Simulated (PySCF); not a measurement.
Input file:

```
{"job": {"kind": "uv", "xc": "wB97X-D", "basis": "def2-SVPD", "nstates": 8, "ntriplets": 3}, "charge": 0, "multiplicity": 1}
C      2.209057     1.202867     0.154056
C      1.649215     0.006356     0.119420
C      0.736546    -0.447327    -0.971689
C      0.870302    -1.845726    -1.221143
N      0.953607    -2.974964    -1.391536
Si    -1.101509    -0.092960    -0.443198
C     -1.504064    -1.084539     1.125623
P     -1.119751     2.092089     0.076689
H      2.064917     1.921148    -0.637641
H      2.840406     1.509794     0.969327
H      1.808041    -0.705317     0.918480
H      0.940966     0.099956    -1.895980
H     -1.958281    -0.512103    -1.567334
H     -1.263939    -2.135799     0.997625
H     -2.557925    -1.010096     1.376412
H     -0.937403    -0.709783     1.974911
H     -1.142019     2.536060    -1.236093
H     -2.496926     2.156659     0.180432
```

Launched as:

```sh
OMP_NUM_THREADS=1 python probes_run.py task.json out
```

Geometry: GFN2-xTB.

Level of theory: wB97X-D/def2-SVPD, SCF density, gas phase in PySCF.

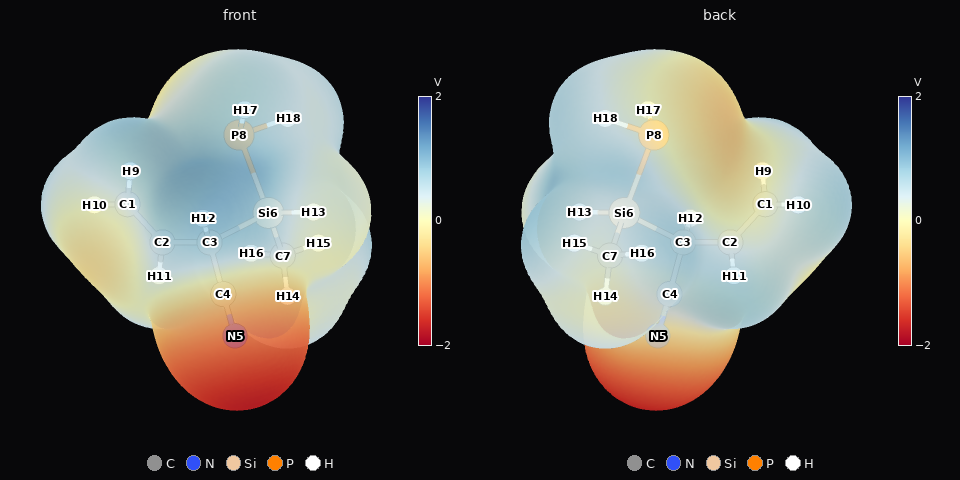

C$_{5}$H$_{10}$NPSi. The molecular electrostatic potential painted on the density surface at 0.001 e/bohr³, seen from the front and from behind; red is negative and blue positive.

> Where is the surface potential most negative and most positive?

The most negative region (about −1.7 V) lies over N5, the most positive (about +1.2 V) over H12. N5 is a likely acceptor of a hydrogen bond.

> What dipole moment does the calculation give?

Its dipole moment is 3.71 D.

Cost: the TDDFT wB97X-D/def2-SVPD run behind this (18 atoms in its input) took 3.2 min (wall time) on one thread of Intel Xeon at 2.5 GHz, with a peak memory of 1.1 GiB. The host was shared with other jobs, which can slow a run.
